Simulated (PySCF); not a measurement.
**Geometry relaxation of C$_{2}$H$_{8}$Si (part 1 of 2)**

- system: C$_{2}$H$_{8}$Si
- method: RKS PBE0-D4/def2-TZVP, density fitting (PySCF 2.14.0)

The geometry is a transition state displaced along its imaginary mode. The reaction was set up to form H2–H3 and to break Si1–H2 and Si1–H3 (atoms counted from 1 in the order of the input); sticks are drawn by distance alone.

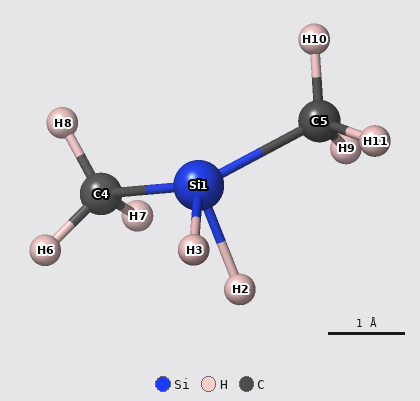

*The starting structure (ball-and-stick view, seen at a tilt; atoms are numbered from 1 in the order of the input).*

Bond lengths as drawn: C–H 1.08 to 1.09 Å, C–Si 1.86 Å and H–Si 1.45 to 1.49 Å.

**Input**
```python
import json, numpy as np
from pyscf import gto, scf, dft, mp, cc
EV, BOHR = 27.211386245988, 0.529177210903
mol = gto.M(atom="""
Si 0.531691 -0.373917 -0.155010
H -0.415580 -1.526635 -0.195637
H 1.111264 -1.658283 -0.494411
C 0.236163 0.089862 1.620887
C -0.347672 0.599721 -1.472519
H 0.572395 -0.713880 2.270088
H -0.832915 0.251734 1.764950
H 0.764724 0.994503 1.902024
H -1.394000 0.708577 -1.184696
H 0.069908 1.589074 -1.649829
H -0.296179 0.039146 -2.405948
""", basis="def2-tzvp", charge=0, spin=0, max_memory=7225, verbose=0)
def mean_field(mol, dm=None):
    mf = dft.RKS(mol, xc="pbe0").density_fit()
    mf.conv_tol = 1e-9; mf.grids.level = 4
    mf.kernel(dm0=dm)
    if not mf.converged: mf = mf.newton().run(mf.mo_coeff, mf.mo_occ)
    assert mf.converged
    return mf
def d4(mol):
    from pyscf.dispersion.dftd4 import DFTD4Dispersion
    real = gto.M(atom=[(mol.atom_pure_symbol(i), mol.atom_coord(i)) for i in range(11)], unit='B', charge=mol.charge, spin=None, basis='def2-svp', verbose=0)
    r = DFTD4Dispersion(real, xc="pbe0", atm=True).get_dispersion(grad=True); return r["energy"], r["gradient"]
def energy_and_gradient(mol, dm=None):
    mf = mean_field(mol, dm); e, g = d4(mol)
    return mf, (mf.e_tot + e) * EV, (mf.nuc_grad_method().kernel()[:11] + g) * EV / BOHR
out = {}
# rational-function steps on a BFGS-updated Hessian; the first Hessian (eV/A^2) comes from GFN2-xTB
H = np.load("h0.npy"); x = mol.atom_coords(unit="A").ravel(); dm = old = None; trust = 0.2; steps = []
for it in range(90):
    mol.set_geom_(x.reshape(-1, 3), unit="A"); mf, e, g = energy_and_gradient(mol, dm); g = g.ravel(); dm = mf.make_rdm1()
    print(f"relax step {it + 1}: E = {e:.6f} eV, largest force component {abs(g).max():.4f} eV/A", flush=True); steps.append([e, x.reshape(-1, 3).tolist(), (-g).reshape(-1, 3).tolist()])
    if abs(g).max() < 0.008: out['converged'] = True; break
    if old is not None:
        s, z = x - old[0], g - old[1]
        if s @ z > 1e-8: H = H + np.outer(z, z) / (s @ z) - np.outer(H @ s, H @ s) / (s @ H @ s)
        trust = max(0.03, trust / 2) if e > old[2] + 1e-4 else min(0.35, trust * 1.3)
    w, V = np.linalg.eigh(H); w = np.maximum(abs(w), 0.08); f = V.T @ g; M = np.diag(np.append(w, 0.0)); M[-1, :-1] = M[:-1, -1] = f
    dx = V @ (-f / (w - np.linalg.eigvalsh(M)[0])); big = np.linalg.norm(dx.reshape(-1, 3), axis=1).max(); dx *= min(1, trust / big)
    old = (x, g, e); x = x + dx
out.update(energy=e, forces=steps[-1][2], positions=steps[-1][1], steps=steps)
out['s2'] = mf.spin_square()[0]; out['nelec'] = mol.nelec
print(f"Total energy {out['energy']:.6f} eV, <S^2> {out['s2']:.4f}")
json.dump(out, open("out.json", "w"), default=float)
```

Command:
```bash
OMP_NUM_THREADS=4 python run.py
```

**What the program printed**
```
relax step 1: E = -10075.906932 eV, largest force component 2.2842 eV/A
relax step 2: E = -10076.825114 eV, largest force component 1.6503 eV/A
relax step 3: E = -10077.347753 eV, largest force component 2.5287 eV/A
relax step 4: E = -10077.532681 eV, largest force component 0.9115 eV/A
relax step 5: E = -10077.559972 eV, largest force component 2.2975 eV/A
relax step 6: E = -10077.693235 eV, largest force component 0.5074 eV/A
relax step 7: E = -10077.708094 eV, largest force component 0.3559 eV/A
relax step 8: E = -10077.666976 eV, largest force component 1.1235 eV/A
relax step 9: E = -10077.716372 eV, largest force component 0.3809 eV/A
relax step 10: E = -10077.671481 eV, largest force component 0.8796 eV/A
relax step 11: E = -10077.719995 eV, largest force component 0.2127 eV/A
relax step 12: E = -10077.711289 eV, largest force component 0.4458 eV/A
relax step 13: E = -10077.725840 eV, largest force component 0.1266 eV/A
relax step 14: E = -10077.720567 eV, largest force component 0.2706 eV/A
relax step 15: E = -10077.727366 eV, largest force component 0.0379 eV/A
relax step 16: E = -10077.727540 eV, largest force component 0.0876 eV/A
relax step 17: E = -10077.727889 eV, largest force component 0.0319 eV/A
relax step 18: E = -10077.728043 eV, largest force component 0.0130 eV/A
relax step 19: E = -10077.728147 eV, largest force component 0.0192 eV/A
relax step 20: E = -10077.728161 eV, largest force component 0.0041 eV/A
```

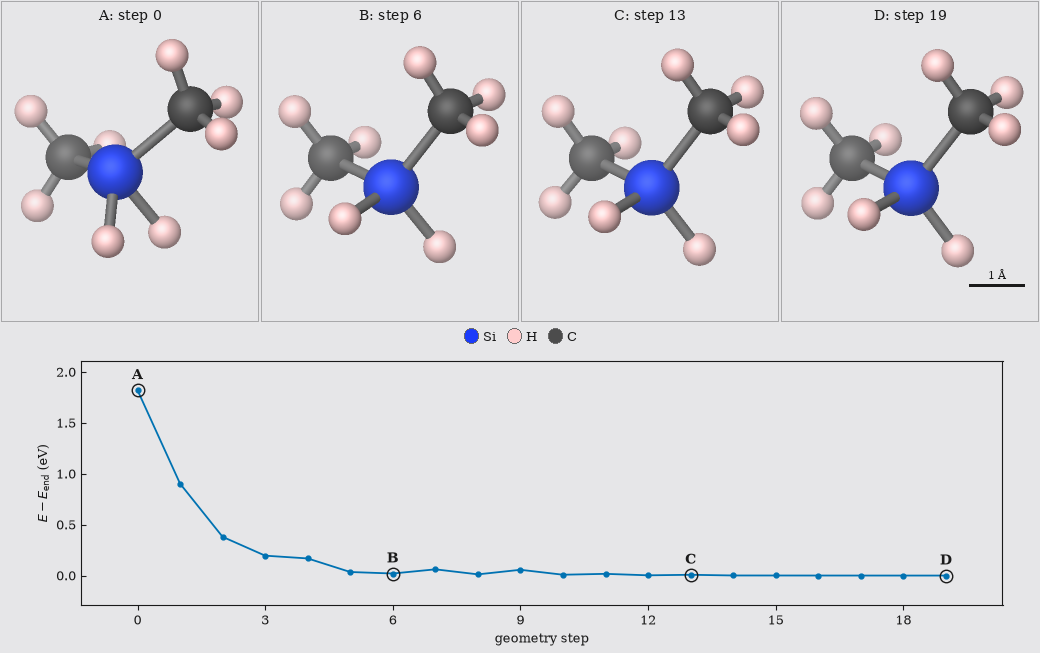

*Frames of the relaxation (ball-and-stick view, seen at a tilt) above the curves, on which the letters mark them (the first geometry is step 0 here and step 1 in the log).*

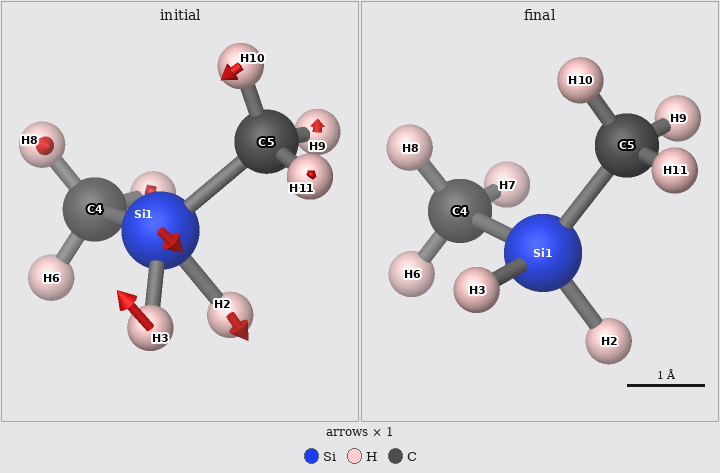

*Before (left) and after (right) the relaxation, at one scale (ball-and-stick view, seen at a tilt). The red arrows give the displacements, at true length.*

Over 19 geometry steps the energy falls by 1.821 eV. The largest force component goes from 2.3 to 0.0041 eV/Å. H3 moves most after the best rigid fit: 0.70 Å. By element the largest moves are H 0.70 Å, Si 0.45 Å, C 0.07 Å. Among the contacts that change: Si1–H3 1.449 → 1.491 Å, Si1–C4 1.859 → 1.872 Å, C4–H8 1.085 → 1.093 Å, C4–H6 1.087 → 1.092 Å. Among the angles that change: H2–Si1–H3 64.1° → 107.3°, H2–Si1–C5 94.9° → 109.5°, H2–Si1–C4 96.8° → 109.5°. (Atoms are counted from 1 in the order of the input.)

```
Total energy -10077.728161 eV, <S^2> 0.0000
```

**Trajectory as extended XYZ (Å, eV, eV/Å), 20 frames, from step=1 to step=20**
```
11
Properties=species:S:1:pos:R:3:forces:R:3 step=1 energy=-10075.90693
Si    0.5317   -0.3739   -0.1550   -1.9184  -1.2077   0.1077
H    -0.4156   -1.5266   -0.1956   -1.4515  -0.1459   0.2919
H     1.1113   -1.6583   -0.4944    2.2842   0.1120  -0.3820
C     0.2362    0.0899    1.6209    0.4988   0.4852   0.0812
C    -0.3477    0.5997   -1.4725    0.4554   0.5797  -0.2697
H     0.5724   -0.7139    2.2701   -0.0048  -0.1326   0.0895
H    -0.8329    0.2517    1.7650    0.0343  -0.0258  -0.0333
H     0.7647    0.9945    1.9020    0.0937   0.2226   0.2453
H    -1.3940    0.7086   -1.1847    0.0431  -0.0066   0.0329
H     0.0699    1.5891   -1.6498    0.0016   0.1486  -0.1146
H    -0.2962    0.0391   -2.4059   -0.0365  -0.0296  -0.0487
11
Properties=species:S:1:pos:R:3:forces:R:3 step=2 energy=-10076.82511
Si    0.3570   -0.4701   -0.1396   -0.8111  -1.4564  -0.1408
H    -0.4803   -1.6778   -0.2031   -1.4792  -0.0531   0.3057
H     1.2745   -1.5749   -0.5103    1.6503   0.9415  -0.1200
C     0.2371    0.1024    1.6329    0.2302   0.1817  -0.1469
C    -0.3522    0.6147   -1.4825    0.2647   0.1753   0.0196
H     0.5734   -0.6996    2.2905   -0.0217  -0.0297   0.0325
H    -0.8240    0.2897    1.8228    0.0869   0.0355   0.0691
H     0.8029    1.0022    1.8675    0.0346   0.0882   0.0367
H    -1.4057    0.7639   -1.2283    0.0551   0.0767  -0.0689
H     0.1194    1.5870   -1.6268    0.0221   0.0212   0.0230
H    -0.3023    0.0624   -2.4232   -0.0318   0.0190  -0.0101
11
Properties=species:S:1:pos:R:3:forces:R:3 step=3 energy=-10077.34775
Si    0.1842   -0.6023   -0.1321    2.5287   0.0460  -0.4677
H    -0.6305   -1.7800   -0.1823   -1.2530  -0.5680   0.1545
H     1.4972   -1.4417   -0.5265   -0.7983   1.2739   0.3828
C     0.2448    0.1084    1.6238   -0.4436  -0.4341  -0.3478
C    -0.3455    0.6182   -1.4797   -0.3220  -0.5427   0.3088
H     0.5754   -0.6870    2.2987    0.0023   0.0934   0.0181
H    -0.8085    0.3136    1.8551    0.1282   0.1242   0.2134
H     0.8301    1.0094    1.8188    0.0111  -0.1021  -0.2821
H    -1.4043    0.8007   -1.2554    0.0432   0.2037  -0.1988
H     0.1635    1.5786   -1.5879    0.1114  -0.2040   0.2329
H    -0.3065    0.0818   -2.4326   -0.0080   0.1100  -0.0140
11
Properties=species:S:1:pos:R:3:forces:R:3 step=4 energy=-10077.53268
Si    0.1566   -0.7023   -0.1463   -0.4421   0.9115   0.2868
H    -0.9268   -1.7502   -0.1039   -0.0309   0.4024   0.0567
H     1.2993   -1.5546   -0.5095    0.5450   0.1445  -0.0764
C     0.2924    0.1096    1.5933   -0.3599  -0.2606  -0.2494
C    -0.2946    0.6122   -1.4741   -0.3053  -0.2654   0.2813
H     0.5787   -0.6735    2.3089    0.0457   0.2214  -0.0360
H    -0.7363    0.4195    1.8693    0.4640  -0.0350  -0.0965
H     0.9610    0.9855    1.7198   -0.2828  -0.5653  -0.3079
H    -1.3397    0.9236   -1.2588    0.5364  -0.0442  -0.1070
H     0.3304    1.5287   -1.5524   -0.2354  -0.7280   0.1979
H    -0.3215    0.1015   -2.4459    0.0651   0.2185   0.0507
11
Properties=species:S:1:pos:R:3:forces:R:3 step=5 energy=-10077.55997
Si    0.2464   -0.5743   -0.1445   -1.0531  -2.2975  -0.1027
H    -0.8242   -1.7549   -0.1124    0.9113   0.9193  -0.0717
H     1.5276   -1.2894   -0.5037   -0.1425   0.4415   0.0876
C     0.2359    0.0634    1.5924    0.2403   0.4494   0.3248
C    -0.3559    0.5624   -1.4733    0.1585   0.4477  -0.2213
H     0.5778   -0.7010    2.2955   -0.0025  -0.0367  -0.1147
H    -0.7798    0.3372    1.8789   -0.1061   0.0174  -0.0114
H     0.8626    0.9466    1.7384    0.0438   0.0157  -0.0051
H    -1.3936    0.8300   -1.2847   -0.1573   0.0301   0.0601
H     0.2151    1.4900   -1.5277    0.0692   0.0894  -0.0317
H    -0.3128    0.0902   -2.4581    0.0383  -0.0763   0.0859
11
Properties=species:S:1:pos:R:3:forces:R:3 step=6 energy=-10077.69324
Si    0.1702   -0.6590   -0.1383    0.0265  -0.5074  -0.2040
H    -0.8852   -1.7348   -0.1275    0.1897   0.1431   0.0091
H     1.4650   -1.3615   -0.5065   -0.3138   0.3342   0.1359
C     0.2408    0.0669    1.5867    0.0891   0.2120   0.0382
C    -0.3329    0.5755   -1.4601    0.0790   0.1938   0.0398
H     0.5828   -0.6817    2.3063    0.0093   0.0036  -0.0407
H    -0.7671    0.3706    1.8874    0.0553   0.0351  -0.0052
H     0.8994    0.9437    1.6703   -0.1295  -0.2095  -0.0773
H    -1.3697    0.8817   -1.2842    0.0705   0.0429   0.0018
H     0.2916    1.4808   -1.4802   -0.1102  -0.2340   0.0444
H    -0.2962    0.1184   -2.4531    0.0339  -0.0138   0.0583
11
Properties=species:S:1:pos:R:3:forces:R:3 step=7 energy=-10077.70809
Si    0.1409   -0.6833   -0.1439    0.1615   0.0709   0.2957
H    -0.9068   -1.7371   -0.0952   -0.0354  -0.0895  -0.0038
H     1.4327   -1.3664   -0.4868   -0.1287   0.1450  -0.0107
C     0.2677    0.0905    1.5703   -0.1842   0.2706  -0.0552
C    -0.3540    0.5542   -1.4538   -0.1979   0.1488   0.0630
H     0.5782   -0.6653    2.2945    0.0226   0.0061   0.0418
H    -0.7221    0.4673    1.8865    0.3559  -0.1002  -0.1094
H     0.9833    0.9287    1.6191   -0.2198  -0.2941  -0.0788
H    -1.3685    0.9290   -1.2455    0.2398  -0.0960  -0.0699
H     0.3138    1.4180   -1.5145    0.0251  -0.0819   0.0387
H    -0.3680    0.0651   -2.4280   -0.0390   0.0203  -0.1110
```

Cost: the PBE0-D4/def2-TZVP run behind this (11 atoms in its input) took 2.2 min of wall time on 4 threads of virtual AMD Turin. The host was shared with other jobs.
